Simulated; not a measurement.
# CaI (SMILES [Ca][I]): a chain of runs

Aim: a structure relaxation (doublet CaI, UHF/LANL2DZ), then the harmonic vibrations (doublet CaI, UHF/LANL2DZ), then the energy (doublet CaI, UPBEsol/x2c-SVPall), then a single-point energy (singlet CaI+, UPBEsol/x2c-SVPall), then a geometry optimisation (singlet CaI+, UHF/LANL2DZ) of CaI and its partners. 

The calculation is run with an electronic-structure code.

**1. The molecule**

The species is CaI (2 atoms), typed as a doublet with charge 0. As SMILES, `[Ca][I]`. The shape was changed from the relaxed one by the stated rule. The run starts from this shape.

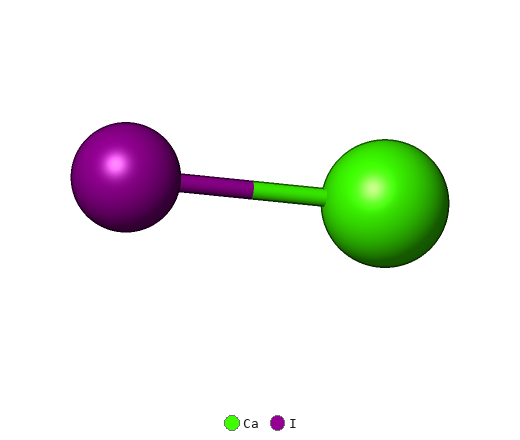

Viewed from a chosen angle; calcium green, iodine purple.

**2. A geometry optimisation at UHF/LANL2DZ (core potential) (run 1)**

Input file job.yaml:

```yaml
basis:
  gaussian: {orbitals: LANL2DZ.json}
crystal:
  periodic: [false, false, false]
  atoms:
    - symbol: Ca
      position_ang: [-0.045314, -0.045535, 0.078411]
    - symbol: I
      position_ang: [0.182105, -0.131607, 2.925634]
magnetization: {spin_polarized: true, initial_magnetization: 1}
hamiltonian: {xc: hf}
relax: {}
```

The basis set LANL2DZ is read from a file made from the Basis Set Exchange's data (not shown).

Started as:

```console
dft run job.yaml --threads 1 --pin off --max-ram 2610MiB --events-out events.jsonl --progress --plain --runs-dir runs
```

Log:

```text
Warning: RAYON_NUM_THREADS=1 ignored (pool sized by the plan → 1); use --threads N
The last accepted step is kept in runs//last_step.txt (removed where the run ends without a failure and the disk answers)
[... 37 lines left out ...]
Total energy: -1291.16308782 eV, -47.4493682958 hartree
[... 2 lines left out ...]
Dipole moment:    -0.120186     0.045487    -1.504693 e Å
```

Run time: 0.56 s. Hardware: 1 thread of Intel Xeon 6975P-C (Granite Rapids), shared host.

The path in brief:

```tsv
step	energy from the first frame kept (eV)	largest force (eV/Å)
1	0.0000	1.6791
2	-0.1897	0.0543
3	-0.1900	0.0174
4	-0.1901	0.0001
```

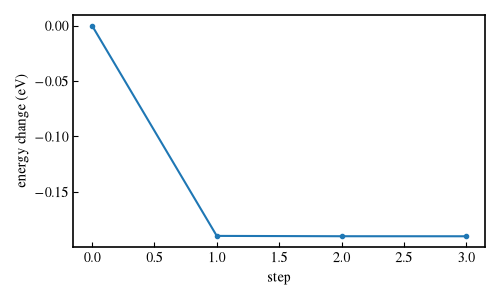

Energy along the run.

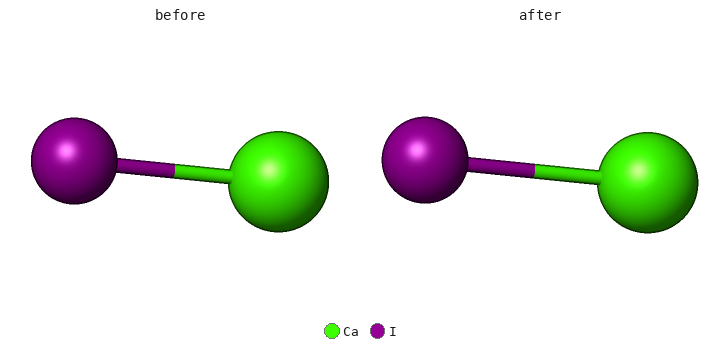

Before and after, at one scale.

After the run. Bond lengths: Ca1–I2 3.115 Å.

**3. Vibrational wavenumbers at UHF/LANL2DZ (core potential) (run 2)**

Input file job.yaml:

```yaml
crystal:
  periodic: [false, false, false]
  atoms:
    - symbol: Ca
      position_ang: [-0.055573, -0.041652, -0.050033]
    - symbol: I
      position_ang: [0.192364, -0.135490, 3.054078]
basis:
  gaussian:
    orbitals: LANL2DZ.json
magnetization:
  spin_polarized: true
  initial_magnetization: 1
hamiltonian:
  xc: hf
phonons: {}
```

The basis set LANL2DZ is read from a file made from the Basis Set Exchange's data (not shown).

Started as:

```console
dft run job.yaml --threads 1 --pin off --max-ram 2610MiB --events-out events.jsonl --progress --plain --runs-dir runs
```

Log:

```text
Warning: RAYON_NUM_THREADS=1 ignored (pool sized by the plan → 1); use --threads N
[... 76 lines left out ...]
Total energy: -1291.16304369 eV, -47.4493666738 hartree
[... 2 lines left out ...]
Dipole moment:    -0.120186     0.045487    -1.504694 e Å
Vibrations: 198.00 cm⁻¹, zero-point energy 0.012275 eV
```

Run time: 0.93 s. Hardware: 1 thread of Intel Xeon 6975P-C (Granite Rapids), shared host.

**4. The energy at UPBEsol/x2c-SVPall (sfX2C) (run 3)**

Input file job.yaml:

```yaml
basis:
  gaussian: {orbitals: x2c-SVPall.json}
crystal:
  periodic: [false, false, false]
  atoms:
    - {symbol: Ca, position_ang: [-0.055573, -0.041652, -0.050033]}
    - {symbol: I, position_ang: [0.192364, -0.135490, 3.054078]}
magnetization: {spin_polarized: true, initial_magnetization: 1}
hamiltonian: {xc: pbesol}
output: {orbitals: {seedname: orbitals}}
```

The basis set x2c-SVPall is read from a file made from the Basis Set Exchange's data (not shown).

Started as:

```console
dft run job.yaml --threads 1 --pin off --max-ram 2610MiB --events-out events.jsonl --progress --plain --runs-dir runs
```

Log:

```text
Warning: RAYON_NUM_THREADS=1 ignored (pool sized by the plan → 1); use --threads N
Functional definition: PBEsol
  name "PBEsol"
  exchange = pbesol_x
  correlation = pbesol_c
782 factors; integrals over basis functions are off by at most 2.9e-4 eV
mean field evaluation 1: about -211997.8963 eV, gradient 9.7e0 eV
mean field evaluation 2: about -211979.4329 eV, gradient 5.2e1 eV
mean field evaluation 4: about -211998.8312 eV, gradient 1.4e0 eV
mean field evaluation 8: about -211998.8544 eV, gradient 1.9e-2 eV
mean field evaluation 16: about -211996.8032 eV, gradient 4.6e0 eV
mean field evaluation 32: about -211997.1085 eV, gradient 1.4e0 eV
mean field -211998.85444045 eV, -7790.8142027018 hartree, gradient 2.6e-5 eV, S^2 0.750420; 6 other end points of the search recorded, 0 dependent functions left out
reference -211998.85449092 eV, -7790.8142045565 hartree; 37, 36 occupied and 23, 24 virtual orbitals, 782 factors
Total energy: -211998.85449092 eV, -7790.8142045565 hartree
Relativity: scalar
```

It took 5.1 s on 1 thread of Intel Xeon 6975P-C (Granite Rapids), shared host.

**5. The singlet cation: the energy at UPBEsol/x2c-SVPall (sfX2C) (run 4)**

Input file molecule.yaml:

```yaml
crystal:
  periodic: [false, false, false]
  atoms:
    - {symbol: Ca, position_ang: [-0.055573, -0.041652, -0.050033]}
    - {symbol: I, position_ang: [0.192364, -0.135490, 3.054078]}
basis:
  gaussian:
    orbitals: x2c-SVPall.json
total_charge: 1
magnetization:
  spin_polarized: true
hamiltonian:
  xc: {name: PBEsol}
```

The basis set x2c-SVPall is read from a file made from the Basis Set Exchange's data (not shown).

Started as:

```console
dft run molecule.yaml --threads 1 --pin off --max-ram 2610MiB --events-out events.jsonl --progress --plain --runs-dir runs
```

Log:

```text
Warning: RAYON_NUM_THREADS=1 ignored (pool sized by the plan → 1); use --threads N
[... 4 set-up lines as earlier in the session ...]
782 factors; integrals over basis functions are off by at most 2.9e-4 eV
mean field evaluation 1: about -211986.7739 eV, gradient 2.5e1 eV
mean field evaluation 2: about -211762.9822 eV, gradient 1.0e2 eV
mean field evaluation 4: about -211986.8623 eV, gradient 2.7e1 eV
mean field evaluation 8: about -211992.6689 eV, gradient 2.0e-1 eV
mean field evaluation 16: about -211988.3728 eV, gradient 1.3e1 eV
mean field -211992.66919760 eV, -7790.5868992195 hartree, gradient 3.1e-5 eV, S^2 0.000000; 3 other end points of the search recorded, 0 dependent functions left out
reference -211992.66927392 eV, -7790.5869020243 hartree; 36, 36 occupied and 24, 24 virtual orbitals, 782 factors
Total energy: -211992.66927392 eV, -7790.5869020243 hartree
Relativity: scalar
```

It took 2.9 s on 1 thread of Intel Xeon 6975P-C (Granite Rapids), shared host.

**6. The singlet cation: a structure relaxation at UHF/LANL2DZ (core potential) (run 5)**

Input file job.yaml:

```yaml
crystal:
  periodic: [false, false, false]
  atoms:
    - {symbol: Ca, position_ang: [-0.055573, -0.041652, -0.050033]}
    - {symbol: I, position_ang: [0.192364, -0.135490, 3.054078]}
basis:
  gaussian:
    orbitals: LANL2DZ.json
total_charge: 1
magnetization:
  spin_polarized: true
hamiltonian:
  xc: hf
relax: {}
```

The basis set LANL2DZ is read from a file made from the Basis Set Exchange's data (not shown).

Started as:

```console
dft run job.yaml --threads 1 --pin off --max-ram 2610MiB --events-out events.jsonl --progress --plain --runs-dir runs
```

Log (excerpt; [...] marks lines left out):

```text
Warning: RAYON_NUM_THREADS=1 ignored (pool sized by the plan → 1); use --threads N
[... 1 set-up line as earlier in the session ...]
[... 38 lines left out ...]
Total energy: -1284.66886258 eV, -47.2107099200 hartree
[... 2 lines left out ...]
Dipole moment:    -0.327681     0.124019    -4.102486 e Å
```

It took 0.54 s on 1 thread of Intel Xeon 6975P-C (Granite Rapids), shared host.

The path in brief:

```tsv
step	energy from the first frame kept (eV)	largest force (eV/Å)
1	0.0000	0.5769
2	-0.0319	0.1613
3	-0.0341	0.0297
4	-0.0342	0.0012
```

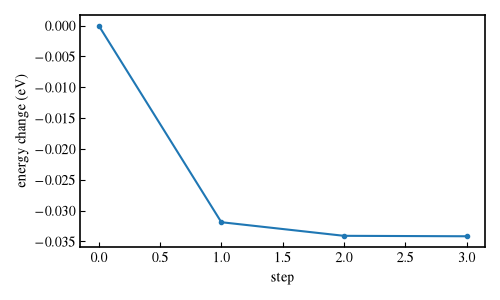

Energy along the run.

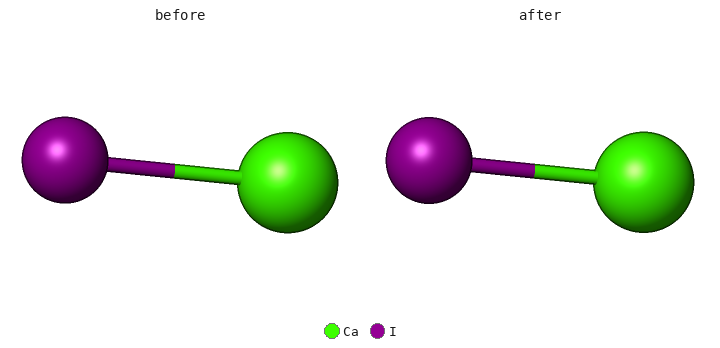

Before and after, at one scale.

After the run. Bond lengths: Ca1–I2 3.003 Å.

**7. Results**

| quantity | value |
| --- | --- |
| run 1, UHF/LANL2DZ: total energy at the end | -47.44937 Eh |
| run 1, UHF/LANL2DZ: dipole moment | 7.25 D |
| run 1, UHF/LANL2DZ: bond length | 3.115 Å |
| run 1, UHF/LANL2DZ: ⟨S²⟩ | 0.751 |
| run 2, UHF/LANL2DZ: largest force on an atom | 0.000 eV/Å |
| run 2, UHF/LANL2DZ: harmonic wavenumber | 198 cm⁻¹ |
| run 2, UHF/LANL2DZ: zero-point energy | 1.2 kJ/mol |
| run 3, UPBEsol/x2c-SVPall: total energy | -7790.81420 Eh |
| run 3, UPBEsol/x2c-SVPall: HOMO energy (highest over α and β) | -4.06 eV |
| run 3, UPBEsol/x2c-SVPall: LUMO energy (lowest over α and β) | -3.14 eV |
| run 3, UPBEsol/x2c-SVPall: ⟨S²⟩ | 0.750 |
| singlet cation, run 4: total energy | -7790.58690 Eh |
| singlet cation, run 5: total energy at the end | -47.21071 Eh |
| singlet cation, run 5: bond length | 3.003 Å |
| vertical ionisation energy (to the singlet cation), UPBEsol/x2c-SVPall | 6.185 eV |
| adiabatic ionisation energy (to the singlet cation, no zero-point term), UHF/LANL2DZ | 6.494 eV |

In words: At UPBEsol/x2c-SVPall: the vertical ionisation energy comes to 6.19 eV (597 kJ/mol). −ε(HOMO) before ionisation, 4.06 eV, is 2.13 eV below this ionisation energy. At UHF/LANL2DZ: the adiabatic ionisation energy (to the singlet cation, no zero-point term) is 6.49 eV (150 kcal/mol). The optimisation (run 1, UHF/LANL2DZ) took 3 steps and changed the energy by -0.190 eV. The one mode is real, so the shape is a minimum at this level. The optimisation (singlet cation, run 5) took 3 steps and changed the energy by -0.034 eV.
